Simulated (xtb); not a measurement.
# Property calculation, with input and output: C₂F₃O

C₂F₃O, multiplicity 2, SMILES O=[C]C(F)(F)F, computed with GFN1-xTB (xtb 6.7.1).

The geometry was optimised with GFN2-xTB.

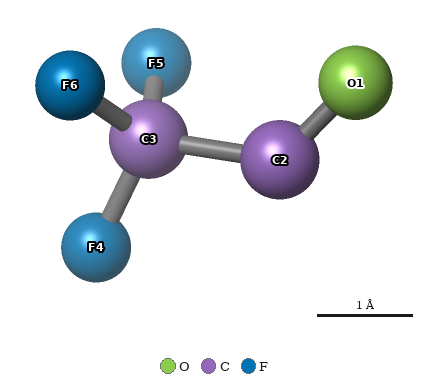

**Figure 1.** The structure as given in the input (ball-and-stick view, seen at a tilt; atoms are numbered from 1 in the order of the input). Bond lengths as drawn: C–C 1.54 Å, C–F 1.33 to 1.34 Å and C–O 1.17 Å.

**Input file (in.coord)**
```
$coord angs
     0.4630100    -1.6024700     1.1497800  O
    -0.2399300    -1.0747100     0.3716400  C
    -0.0834000     0.3240500    -0.2532100  C
    -0.9294300     0.5220900    -1.2581300  F
     1.1529200     0.5092700    -0.7272900  F
    -0.3211600     1.2577700     0.6710000  F
$end
```

**File input.inp**
```
$chrg 0
$spin 1
$end
```

Hardware: 1 thread of Arm Neoverse V2, 24 GiB of memory available, shared host.

Launch command:
```bash
xtb --input input.inp --json --vfukui --gfn 1 -- in.coord > run.log 2> xtb.err
```

**Log**
```
* xtb version 6.7.1
   ID    Z sym.   atoms
    1    8 O      1
    2    6 C      2, 3
    3    9 F      4-6

           -------------------------------------------------
          |                Calculation Setup                |
           -------------------------------------------------

          program call               : xtb --input input.inp --json --vfukui --gfn 1 -- in.coord
          coordinate file            : in.coord
          omp threads                :                     1

           -------------------------------------------------
          |                 G F N 1 - x T B                 |
           -------------------------------------------------

      * Hamiltonian:
        H0-scaling (s, p, d)           1.850000    2.250000    2.000000
        zeta-weighting                 0.000000
      * Dispersion:
        s8                             2.400000
        a1                             0.630000
        a2                             5.000000
        s9                             0.000000
      * Repulsion:
        kExp                           1.500000
        rExp                           1.000000
      * Coulomb:
        alpha                          2.000000
        third order                    atomic
        anisotropic                    false
      * Halogen bond correction:
        rad-scale                      1.300000
        damping                        0.440000

          ...................................................
          :                      SETUP                      :
          :.................................................:
          :  # basis functions                  24          :
          :  # atomic orbitals                  24          :
          :  # shells                           12          :
          :  # electrons                        35          :
          :  # halogen bonds                     0          :
          :  max. iterations                   250          :
          :  Hamiltonian                  GFN1-xTB          :
          :  restarted?                      false          :
          :  GBSA solvation                  false          :
          :  PC potential                    false          :
          :  electronic temp.          300.0000000     K    :
          :  accuracy                    1.0000000          :
          :  -> integral cutoff          0.2500000E+02      :
          :  -> integral neglect         0.1000000E-07      :
          :  -> SCF convergence          0.1000000E-05 Eh   :
          :  -> wf. convergence          0.2000000E-04 e    :
          :  Broyden damping             0.4000000          :
          :  net charge                          0          :
          :  unpaired electrons                  1          :
          ...................................................

 iter      E             dE          RMSdq      gap      omega  full diag
   1    -24.2251949 -0.242252E+02  0.702E+00    1.53       0.0  T
   2    -24.3299603 -0.104765E+00  0.422E+00    1.66       1.0  T
   3    -24.3354588 -0.549849E-02  0.218E+00    1.61       1.0  T
   4    -24.3382734 -0.281459E-02  0.345E-01    1.60       1.0  T
   5    -24.3389199 -0.646526E-03  0.393E-02    1.62       1.0  T
   6    -24.3389301 -0.101716E-04  0.989E-03    1.62       4.1  T
   7    -24.3389309 -0.767630E-06  0.860E-04    1.62      47.5  T
   8    -24.3389309 -0.266481E-08  0.689E-04    1.62      59.2  T
   9    -24.3389309 -0.279817E-08  0.107E-04    1.62     383.1  T
  10    -24.3389309 -0.929106E-10  0.269E-07    1.62  100000.0  T

   *** convergence criteria satisfied after 10 iterations ***

         #    Occupation            Energy/Eh            Energy/eV
      -------------------------------------------------------------
         1        2.0000           -0.9456414             -25.7322
       ...           ...                  ...                  ...
        12        2.0000           -0.6162243             -16.7683
        13        2.0000           -0.6154810             -16.7481
        14        2.0000           -0.5979919             -16.2722
        15        2.0000           -0.5972176             -16.2511
        16        2.0000           -0.5964041             -16.2290
        17        2.0000           -0.5712496             -15.5445
        18        1.0000           -0.4113498             -11.1934 (HOMO)
        19                         -0.3518866              -9.5753 (LUMO)
        20                         -0.0512830              -1.3955
        21                         -0.0194992              -0.5306
        22                          0.0024547               0.0668
        23                          0.0510422               1.3889
        24                          0.7319246              19.9167
      -------------------------------------------------------------
                  HL-Gap            0.0594633 Eh            1.6181 eV
             Fermi-level           -0.4364590 Eh          -11.8767 eV

 SCC (total)                   0 d,  0 h,  0 min,  0.003 sec
 SCC setup                      ...        0 min,  0.000 sec (  1.715%)
 Dispersion                     ...        0 min,  0.000 sec (  0.804%)
 classical contributions        ...        0 min,  0.000 sec (  0.164%)
 integral evaluation            ...        0 min,  0.001 sec ( 22.310%)
 iterations                     ...        0 min,  0.001 sec ( 38.003%)
 molecular gradient             ...        0 min,  0.001 sec ( 33.911%)
 printout                       ...        0 min,  0.000 sec (  2.836%)

         :::::::::::::::::::::::::::::::::::::::::::::::::::::
         ::                     SUMMARY                     ::
         :::::::::::::::::::::::::::::::::::::::::::::::::::::
         :: total energy             -24.248777025562 Eh    ::
         :: gradient norm              0.016530313701 Eh/a0 ::
         :: HOMO-LUMO gap              1.618077570105 eV    ::
         ::.................................................::
         :: SCC energy               -24.338930885685 Eh    ::
         :: -> electrostatic           0.085464082608 Eh    ::
         :: repulsion energy           0.091412773121 Eh    ::
         :: dispersion energy         -0.001258912998 Eh    ::
         :: halogen bond corr.         0.000000000000 Eh    ::
         :: add. restraining           0.000000000000 Eh    ::
         :: total charge               0.000000000000 e     ::
         :::::::::::::::::::::::::::::::::::::::::::::::::::::

Fukui index Calculation

Run single point for reduced species

 iter      E             dE          RMSdq      gap      omega  full diag
   1    -24.5572324 -0.245572E+02  0.225E+00    1.62       0.0  T
   2    -24.5748148 -0.175824E-01  0.107E+00    1.72       1.0  T
   3    -24.5764211 -0.160627E-02  0.441E-01    1.74       1.0  T
   4    -24.5764574 -0.363694E-04  0.150E-01    1.74       1.0  T
   5    -24.5764848 -0.273445E-04  0.274E-02    1.73       1.5  T
   6    -24.5764871 -0.229419E-05  0.958E-03    1.73       4.3  T
   7    -24.5764871 -0.553447E-07  0.854E-03    1.73       4.8  T
   8    -24.5764874 -0.274331E-06  0.340E-04    1.73     120.2  T
   9    -24.5764874 -0.448537E-09  0.253E-05    1.73    1615.2  T
  10    -24.5764874 -0.249756E-11  0.339E-06    1.73   12053.9  T
     SCC iter.                  ...        0 min,  0.001 sec
     gradient                   ...        0 min,  0.001 sec

Run single point for oxidized species

 iter      E             dE          RMSdq      gap      omega  full diag
   1    -23.7202002 -0.237202E+02  0.225E+00    4.35       0.0  T
   2    -23.7511379 -0.309377E-01  0.144E+00    2.98       1.0  T
   3    -23.7547513 -0.361339E-02  0.909E-01    2.95       1.0  T
   4    -23.7566971 -0.194582E-02  0.358E-01    2.83       1.0  T
   5    -23.7568149 -0.117780E-03  0.198E-02    2.89       2.1  T
   6    -23.7568177 -0.281387E-05  0.107E-02    2.88       3.8  T
   7    -23.7568179 -0.148916E-06  0.519E-03    2.89       7.9  T
   8    -23.7568180 -0.154342E-06  0.499E-04    2.88      81.8  T
   9    -23.7568180 -0.143521E-08  0.201E-04    2.88     203.0  T
  10    -23.7568180 -0.549225E-09  0.371E-06    2.88   10997.1  T
  11    -23.7568180 -0.145661E-12  0.106E-06    2.88   38504.4  T
     SCC iter.                  ...        0 min,  0.001 sec
     gradient                   ...        0 min,  0.001 sec

Fukui functions:
     #        f(+)     f(-)     f(0)
     1O       0.265    0.285    0.275
     2C       0.400    0.293    0.347
     3C       0.051    0.065    0.058
     4F       0.090    0.106    0.098
     5F       0.100    0.127    0.113
     6F       0.095    0.123    0.109

           -------------------------------------------------
          |                Property Printout                |
           -------------------------------------------------

    * Orbital Energies and Occupations

         #    Occupation            Energy/Eh            Energy/eV
      -------------------------------------------------------------
         1        2.0000           -0.9456414             -25.7322
       ...           ...                  ...                  ...
         6        2.0000           -0.7113515             -19.3569
         7        2.0000           -0.6853038             -18.6481
         8        2.0000           -0.6848975             -18.6370
         9        2.0000           -0.6813972             -18.5418
        10        2.0000           -0.6573654             -17.8878
        11        2.0000           -0.6431086             -17.4999
        12        2.0000           -0.6162243             -16.7683
        13        2.0000           -0.6154810             -16.7481
        14        2.0000           -0.5979919             -16.2722
        15        2.0000           -0.5972176             -16.2511
        16        2.0000           -0.5964041             -16.2290
        17        2.0000           -0.5712496             -15.5445
        18        1.0000           -0.4113498             -11.1934 (HOMO)
        19                         -0.3518866              -9.5753 (LUMO)
        20                         -0.0512830              -1.3955
        21                         -0.0194992              -0.5306
        22                          0.0024547               0.0668
        23                          0.0510422               1.3889
        24                          0.7319246              19.9167
      -------------------------------------------------------------
                  HL-Gap            0.0594633 Eh            1.6181 eV
             Fermi-level           -0.4364590 Eh          -11.8767 eV

  Mulliken/CM5 charges         n(s)   n(p)   n(d)
     1     -0.31618 -0.35840   1.731  4.585  0.000
     2      0.33498  0.37930   1.197  2.468  0.000
     3      0.64084  0.69975   1.014  2.345  0.000
     4     -0.22948 -0.25013   1.809  5.420  0.000
     5     -0.21455 -0.23461   1.814  5.401  0.000
     6     -0.21561 -0.23591   1.813  5.403  0.000

Wiberg/Mayer (AO) data.
largest (>0.10) Wiberg bond orders for each atom

 ---------------------------------------------------------------------------
     #   Z sym  total        # sym  WBO       # sym  WBO       # sym  WBO
 ---------------------------------------------------------------------------
     1   8      2.264 --     2      2.182
     2   6      3.197 --     1      2.182     3      0.899
     3   6      3.767 --     4      0.945     6      0.941     5      0.940
                             2      0.899
     4   9      1.075 --     3      0.945
     5   9      1.093 --     3      0.940
     6   9      1.092 --     3      0.941
 ---------------------------------------------------------------------------

Topologies differ in total number of bonds
Writing topology from bond orders to xtbtopo.mol

 dipole moment from electron density (au)
     X       Y       Z
  -0.3586  -0.0760  -0.2221  total (Debye):    1.089

           -------------------------------------------------
          | TOTAL ENERGY              -24.248777025562 Eh   |
          | GRADIENT NORM               0.016530313701 Eh/α |
          | HOMO-LUMO GAP               1.618077570105 eV   |
           -------------------------------------------------

------------------------------------------------------------------------
------------------------------------------------------------------------
 total:
 *  cpu-time:     0 d,  0 h,  0 min,  0.011 sec
 * ratio c/w:     1.000 speedup
 SCF:
 *  cpu-time:     0 d,  0 h,  0 min,  0.003 sec
 * ratio c/w:     0.999 speedup
```

**Standard error**
```
normal termination of xtb
```

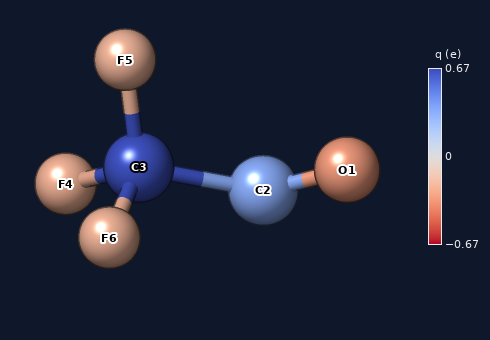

**Figure 2.** Mulliken charges, as the colour of each atom (ball-and-stick view, seen at a tilt; atoms are numbered from 1 in the order of the input). By element: O −0.32, C +0.33 to +0.64 and F −0.23 to −0.21 e.

**Summary**

| quantity | value |
| --- | --- |
| outcome | converged |
| electrons treated | 35 |
| total energy | −24.248777 hartree |
| dispersion energy | −0.001259 hartree |
| basis functions | 24 |
| dipole moment | 1.09 D |
| peak memory | 0.072 GiB |
